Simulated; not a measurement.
Run report: Ni, single-point calculation

System: Ni (Fm-3m, 1 atom in the cell).
Method: DFT, LDA, all-electron LAPW, Ueff = 4 eV on Ni f.

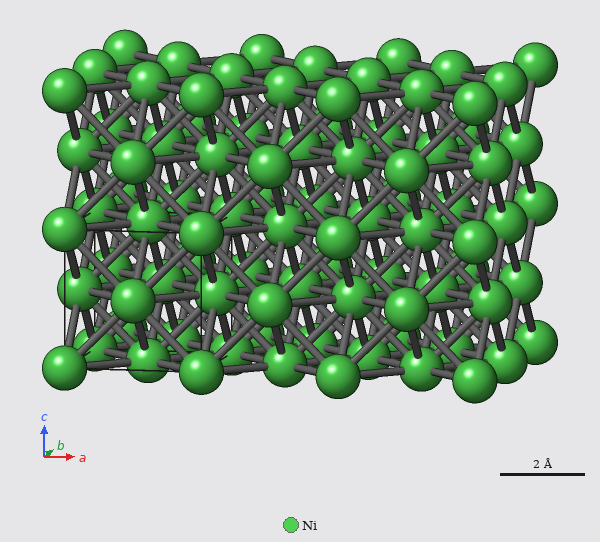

The structure (ball-and-stick view of the cell 4 times as large as that of the calculation, set on its symmetry axes, repeated 3 × 2 × 2, seen slightly off an axis).

### What the run reported

```tsv
quantity	value
outcome	refused by the program
space group (tolerance 0.01 Å)	Fm-3m (225)
hardware	1 thread of Arm Neoverse V1, 24 GiB of memory available, shared host
```

### What went wrong

This input holds a deliberate fault: a U on a shell that isn't there (`hamiltonian.hubbard`). The program refused the input: “invalid value for `hamiltonian.pseudopotentials.projection_atoms`: `1s2 2s2 2p6 3s2 3p6 3d8 4s2 4f0` of Ni: PBE doesn't bind the shell 4f of the free atom, whose level lies at +1.11 eV. Type another configuration”

### The input
```yaml
crystal:
  lattice:
    - [0.0, 1.6774038169, 1.6774038169]
    - [1.6774038169, 0.0, 1.6774038169]
    - [1.6774038169, 1.6774038169, 0.0]
  atoms:
    - { symbol: Ni, position: [0.0, 0.0, 0.0], spin: 1.0 }
magnetization:
  spin_polarized: true
kpoints:
  mp_grid: { grid: [18, 18, 18] }
scf:
  occupations: { method: fermi_dirac, width: 0.08 }
  max_iter: 100
hamiltonian:
  xc: lda
  pseudopotentials: { kind: all_electron, lapw: { basis_error: 0.001 } }
  hubbard: { sites: [{ species: Ni, l: f, u_eff: 4.0 }] }
output:
  forces: true
  stress: true
  eigenvalues: true
  populations: true
```

Launched with:
```bash
dft run input.yaml --threads 1 --pin off --max-ram 3072MiB --backend cpu --events-out ev --progress --plain --runs-dir out
```

### Log
```
Error: invalid value for `hamiltonian.pseudopotentials.projection_atoms`: `1s2 2s2 2p6 3s2 3p6 3d8 4s2 4f0` of Ni: PBE doesn't bind the shell 4f of the free atom, whose level lies at +1.11 eV. Type another configuration
```

Timing: the run behind this lasted 0.14 s of wall time on one thread of Arm Neoverse V1. The machine was shared, so the time is rough. The program was a development build.
